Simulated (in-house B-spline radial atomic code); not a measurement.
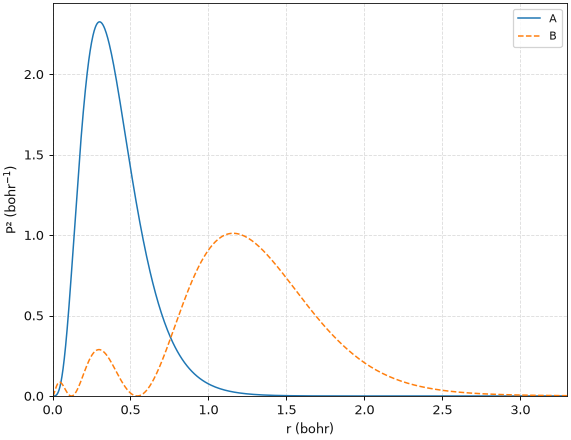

The Cl⁶⁺ ion in the configuration [Ne] 3s1 (high spin). Level of theory: non-relativistic M06-L, spin-polarised, spherical fractional occupations, point nucleus, basis-set limit. Computed with an in-house B-spline radial code.

```
Z = 17
electrons = 11.0
configuration = [Ne] 3s1
hamiltonian = nr
method = m06l
spin_polarised = True
```

Launched within a batch that task.json describes:
```bash
python run_scf.py task.json out
```

The plot shows the radial probability densities P² of 3s up and 2p up.

Which curve belongs to which orbital?

Answer. A is 2p up; B is 3s up. 2p up: outer maximum at 0.302 bohr, ⟨r⟩ = 0.403 bohr, 0 nodes, eigenvalue −302.4 eV; 3s up: outer maximum at 1.16 bohr, ⟨r⟩ = 1.27 bohr, 2 nodes, eigenvalue −106.8 eV.

The run behind this took 0.27 s of wall time on one thread (processor not recorded).
